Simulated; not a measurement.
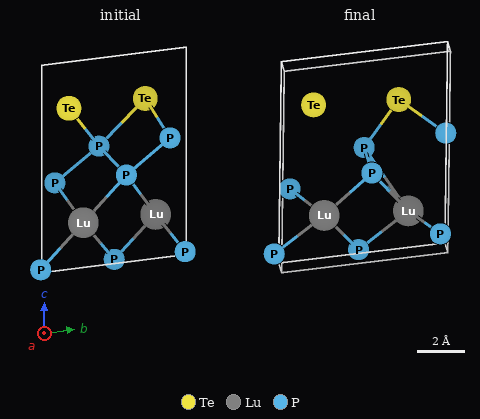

The structure of a crystal of LuTeP₃ (built on the BiSbTe3-160 type type) before (left) and after (right) a relaxation, at one scale.

A ball-and-stick model of the cell of the calculation, reduced to other axes, seen along the a axis. Lengths and directions refer to the drawn axes.

Case: shaken.

Level of theory: DFT, PBEsol, plane waves, PAW. (plane-wave cutoff 420 eV; k-point mesh 4 × 6 × 6; occupations fermi dirac; smearing width 0.05 eV; no spin polarisation; cell and atoms relaxed; force threshold 0.01 eV/Å; at most 120 steps)

Summarise the run.

Answer. The run was cut off at its time limit before the relaxation converged, so the last structure is only a point on the way. After 19 geometry steps the energy has fallen by 136 meV per atom. The largest force component goes from 0.89 to 0.46 eV/Å. The pressure goes from −0.51 to 0.46 GPa. The largest move relative to the cell is that of a P atom, 0.83 Å along [−1 1 0]. Largest moves by element: P 0.83 Å, Te 0.47 Å, Lu 0.29 Å. The volume changes by +7.2 %, with a 3.607 → 3.620 Å (+0.3 %), b 6.290 → 7.231 Å (+15.0 %), c 9.076 → 9.051 Å (−0.3 %), β 80.7° → 67.4°, γ 89.6° → 91.8°. Some distances before and after: P–P 2.478 → 3.671 Å, P–Te 2.779 → 3.962 Å, P–P 2.474 → 3.631 Å, P–Te 2.970 → 3.924 Å. Bonds break, among them: P–P (2.47 → 3.63 Å), P–P (2.48 → 3.67 Å), P–Te (2.59 → 3.51 Å), P–Te (2.78 → 3.96 Å). Among the angles between lasting bonds that change: P–P–Te 174.1° → 143.0°, Te–P–P 89.0° → 118.6°, Te–P–P 90.9° → 118.2°. The space group stays P1 (No. 1). The run took 25 min on 2 threads of AMD EPYC 7R43 64-Core Processor (Zen 3), on a shared host, peak memory 1.3 GiB.
